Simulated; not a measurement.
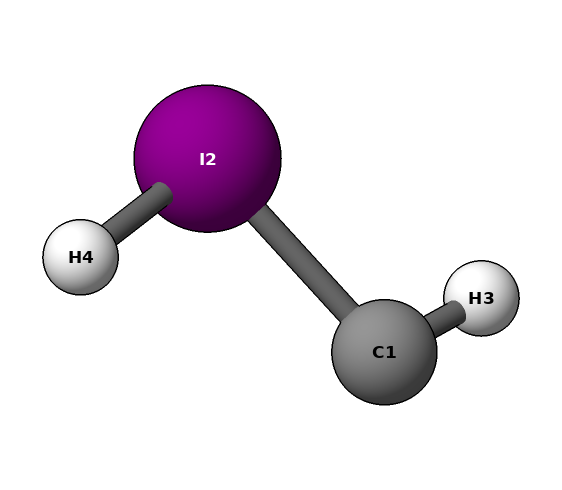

The questions are on Mulliken charges. State: charge +1, singlet. Computed geometry: PBE0-D4/def2-TZVP optimisation. No frequency run is at hand to confirm it as a minimum. Properties computed with RKS PBE0-D4/def2-TZVP, core potentials on I.

Give the Mulliken charges atom by atom.

| atom | value (e) |
| --- | --- |
| C1 | −0.07 |
| I2 | 0.62 |
| H3 | 0.22 |
| H4 | 0.24 |

Mulliken values depend strongly on the basis set and can even reverse the polarity of a bond.

Timing: the PBE0-D4/def2-TZVP run behind this (4 atoms in its input) took 6.5 s of wall time on 2 threads of Arm Neoverse V1. The host was shared with other jobs. The program was a development build.
